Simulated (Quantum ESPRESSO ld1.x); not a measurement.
System: Pu⁵⁷⁺ (Z = 94, 37 electrons), configuration [Kr] 4d1 (high spin). Method: scalar-relativistic Kohn-Sham, LDA (Slater exchange, Perdew-Wang correlation), spin-polarised, spherical densities, point nucleus; computed with Quantum ESPRESSO ld1.x 7.5.

```
 &input
    zed=94.0,
    iswitch=1,
    rel=1,
    lsd=1,
    dft='PW',
    config='[Kr] 4d1',
    verbosity='high',
    prefix='ld1',
    max_out_wfc=37,
    file_charge='ld1.rho',
 /
```

Run as:
```bash
OMP_NUM_THREADS=1 ld1.x < ld1.in > ld1.out
```

Wanted: the number of electrons inside radius r (solid) and the radial density 4πr²ρ (dashed).

The count levels off at 37 electrons. Half of them lie within 0.124 bohr, 90 % within 0.319 bohr and 99 % within 0.470 bohr. The radial density has minima at 0.0167 and 0.0737 bohr, where the count stands at 1.8 and 10.8; these part the shells that the density resolves.

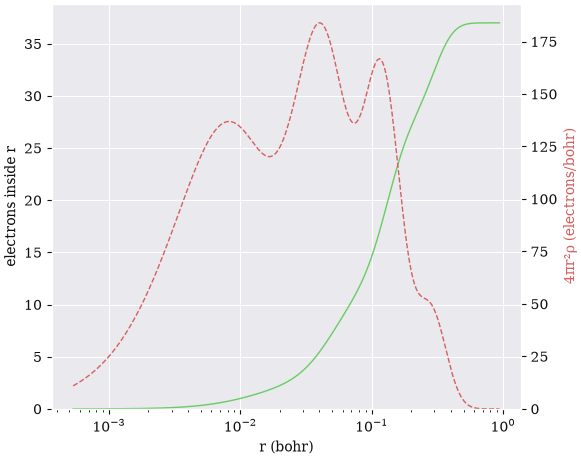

Cost: the calculation behind this needed 0.79 s of wall time on one thread of Intel Xeon at 2.6 GHz. The host was shared, so the time is rough.
